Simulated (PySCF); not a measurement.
## Single-point calculation, with input and output: CH₇BSi₂

The run: single-point calculation of CH₇BSi₂, multiplicity 3. Method and program: B3LYP/6-31G*, UKS (PySCF 2.14.0).

The geometry is that of the parent species in another charge or spin state. The geometry comes from this level: PBE0-D4/def2-TZVP.

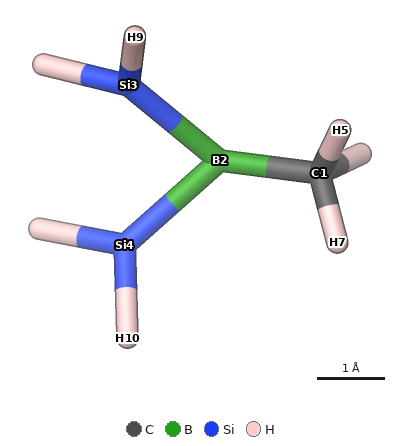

The structure as given in the input (stick view, seen at a tilt; atoms are numbered from 1 in the order of the input). Bond lengths as drawn: B–C 1.57 Å, B–Si 1.91 Å, C–H 1.09 to 1.10 Å and H–Si 1.48 to 1.49 Å.

**The input (calc.py)**
```python
from pyscf import gto, dft

mol = gto.Mole()
mol.atom = [
    ('C', (-0.263900, 1.793500, 0.099500)),
    ('B', (-0.450600, 0.243000, -0.016600)),
    ('Si', (0.018800, -1.148600, 1.199400)),
    ('Si', (0.210300, -0.982900, -1.318800)),
    ('H', (0.165600, 2.121800, 1.048800)),
    ('H', (-1.271300, 2.229100, 0.051100)),
    ('H', (0.301000, 2.238000, -0.723000)),
    ('H', (-0.479200, -2.541300, 1.107000)),
    ('H', (0.876900, -0.975400, 2.403900)),
    ('H', (1.239000, -0.662800, -2.346600)),
    ('H', (-0.281200, -2.371200, -1.484200)),
]
mol.verbose = 3
mol.max_memory = 1860
mol.spin = 2
mol.charge = 0
mol.basis = '6-31g*'
mol.build()

ks = dft.UKS(mol, xc='b3lyp')
ks.conv_tol = 1e-10
ks.grids.level = 5
ks.kernel()
if not ks.converged:
    ks = ks.newton().run(ks.mo_coeff, ks.mo_occ)

energy = ks.e_tot
print('E = %.10f Eh' % energy)
```

Hardware: 1 thread of Arm Neoverse V1, 24 GiB of memory available, shared host.

Run as:
```bash
OMP_NUM_THREADS=1 python calc.py
```

**What the program printed**
```
[file] SyntaxWarning: invalid escape sequence '\W'
  S = {(paw_set(r)[0], bool(re.search(r"spin_orbit\W+true|paw_fr", str((r.get("files") or {}).get("input") or "")) or re.search("(?i)spin.orbit\W+(value\W+)?(true|yes)|value\W+spin-orbit", json.dumps(r.get("inputs"), default=str)))) for r in records}

WARN: HOMO -0.113650670902173 >= LUMO -0.243568573775637

WARN: HOMO -0.0680032132250372 >= LUMO -0.149773036012111

WARN: HOMO -0.108211114376316 >= LUMO -0.165920209396469

WARN: HOMO -0.110236548663033 >= LUMO -0.164634626714124

WARN: HOMO -0.119742619162548 >= LUMO -0.165371239575974

WARN: HOMO -0.119296448794465 >= LUMO -0.163392253620708

WARN: HOMO -0.120078967912137 >= LUMO -0.16396858518966

WARN: HOMO -0.120032333322394 >= LUMO -0.163838721800638

WARN: HOMO -0.120050084908296 >= LUMO -0.163851002401416

WARN: HOMO -0.120041688738906 >= LUMO -0.163842877546908

WARN: HOMO -0.120043201763894 >= LUMO -0.163843659019725

WARN: HOMO -0.12004381533061 >= LUMO -0.163844349050778

WARN: HOMO -0.120043767360199 >= LUMO -0.163844110348713

WARN: HOMO -0.120043557884689 >= LUMO -0.163843928948919

WARN: HOMO -0.12004392750087 >= LUMO -0.163844144673274

WARN: HOMO -0.120043654986669 >= LUMO -0.163843932186058

WARN: HOMO -0.120043823279448 >= LUMO -0.163844086286794

WARN: HOMO -0.120043669660621 >= LUMO -0.163843977675985

converged SCF energy = -645.975439557255  <S^2> = 2.0055877  2S+1 = 3.0037228
E = -645.9754395573 Eh
```

**Results in brief**

- outcome: converged
- total energy: −645.975440 hartree
- basis functions: 78
- ⟨S²⟩: 2.006
- dipole moment: 0.77 D
- wall time: 58 s
- peak memory: 0.43 GiB
